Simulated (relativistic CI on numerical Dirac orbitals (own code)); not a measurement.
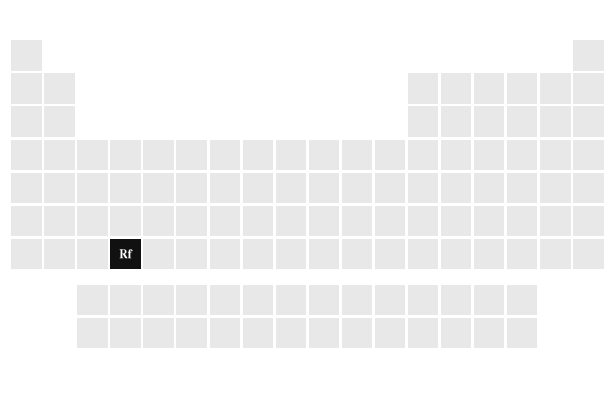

Figure 1. The place of rutherfordium in the periodic table.

## Run report: Rf³⁺, relativistic CI calculation

- system: Rf³⁺.
- method: Dirac-Coulomb-Breit CI, KLI orbitals optimised for each configuration, model QED (radiative potential, 1s self-energy scaled to tabulated hydrogen-like ionisation energies), numerical settings as typed (relativistic CI on numerical Dirac orbitals, in-house)

### The input
```
atom Rf  Z=104  charge=2  electrons=102
nucleus A=267  rms_radius_fm=5.9532
hamiltonian dirac-coulomb  breit=on  qed=on  c_scale=1
orbitals kli  potential=per-configuration
slater_scale 1
correlation none
mixing on
grid step=0.0125 r_max=80.9
scf mixing=0.4 start=green max_iterations=88 tolerance=2e-08 node_fill=0.05
configurations
  [Rn] 5f14 7s
  [Rn] 5f14 6d
  [Rn] 5f14 7p
  [Rn] 5f14 7d
  [Rn] 5f14 7f
end
```

Hardware: 1 CPU thread, shared host.

Launched within a batch (the task file carries these settings):
```bash
python <driver script> task.json out
```

The program writes its results to a structured record and prints no log; tables and figures of this report are taken from that record.

### What the run reported

- outcome: refused by the program

### What went wrong

The input is odd on purpose: charge. The program refused the input; the driver noted: configuration [Rn] 5f14 7s has 101 electrons, the ion has 102.
